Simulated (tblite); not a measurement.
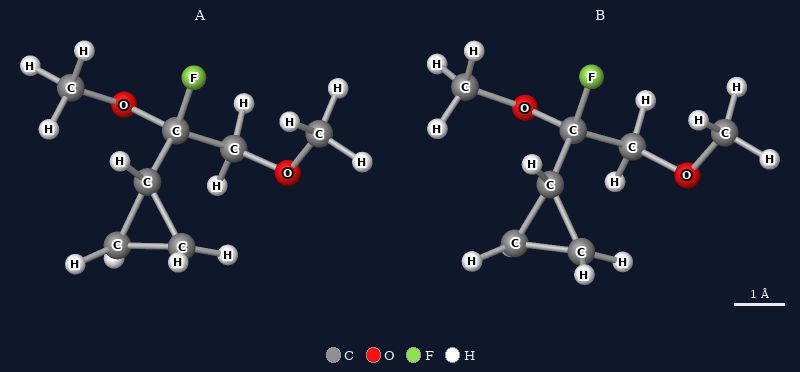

Two geometries of C₇H₁₃FO₂, drawn at one scale. One is the start of a relaxation, the other its converged end. Style: ball-and-stick. Shown at a tilt.

Level of theory: GFN2-xTB geometry optimisation, gas phase in tblite. 

> Which of the two is the end point?

Structure B is the relaxed one. Over 104 geometry steps the energy falls by 69.6 kJ/mol. An H atom moves most after the best rigid fit: 0.37 Å. Largest moves by element: H 0.37 Å, C 0.21 Å, F 0.16 Å, O 0.10 Å. Near-neighbour distances that change, for instance: C–O 1.342 → 1.397 Å, C–H 1.138 → 1.084 Å, C–C 1.493 → 1.544 Å, C–O 1.427 → 1.386 Å. Among the angles between lasting bonds that change: O–C–H 112.0° → 105.4°, H–C–H 102.2° → 108.7°, C–O–C 109.8° → 116.1°. The run took 1.4 s on 1 thread of Arm Neoverse N1 (shared host).
